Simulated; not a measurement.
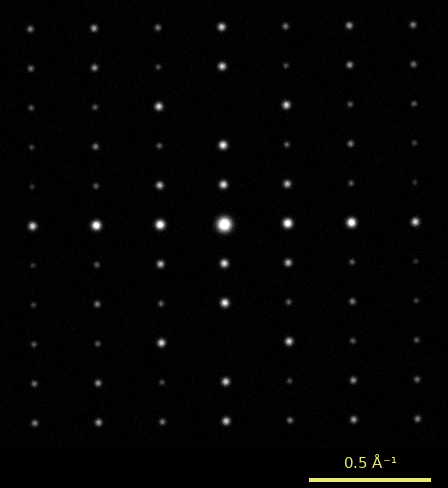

The pattern is a kinematic simulation for 300 kV electrons (no multiple scattering; isotropic B = 0.5 Å²).

It belongs to Zn2CuCl4, space group Cmce (No. 64), a = 12.23 Å, b = 7.55 Å, c = 7.56 Å. Structure: coordinates from a relaxation with DFT, PAW plane waves, pbe; the starting structure was generated, so it need not be a known form of this composition.

**Measure the pattern against the scale bar and name the zone.**

The spots form a rectangular net whose two shortest vectors correspond to d = 6.12 Å and 3.78 Å, 90.0° apart. They index as 2 0 0 and 0 0 2, so the zone axis is ±[010]. The zone [001] gives nearly the same net, so geometry alone does not settle it; this pattern was computed for [010].

**Which reflections of this zone are missing, and why?**

The lattice centring (C) removes all reflections that break h + k = 2n; a glide plane extinguishes reflections such as 2 0 -1, 2 0 1, 4 0 -1; a screw axis and a glide plane both extinguish reflections such as 0 0 1, 0 0 3, 0 0 5; reflections such as 6 0 0 are allowed by the space group alone, but for these atoms absent or too weak to see.

**List the strongest reflections.**

Strongest reflections with d > 1.16 Å, one of each family (|F|² from tabulated Gaussian fits of the electron scattering factors, times a small damping for the curvature of the Ewald sphere):

```tsv
hkl	d (Å)	I (strongest = 100)
0 0 4	1.889	100
0 0 2	3.779	98
4 0 0	3.058	49
2 0 0	6.116	38
0 0 6	1.260	33
6 0 2	1.794	30
```

The run behind this (14 atoms in its input) took 5.6 min of wall time on 2 threads of Intel Xeon 6975P-C (Granite Rapids), with a peak memory of 1.1 GiB. The command was `dft run input.yaml --threads 2 --pin off --max-ram 3584MiB --backend cpu --events-out ev --progress --plain --runs-dir out`. The host was shared with other jobs. The program was a development build.
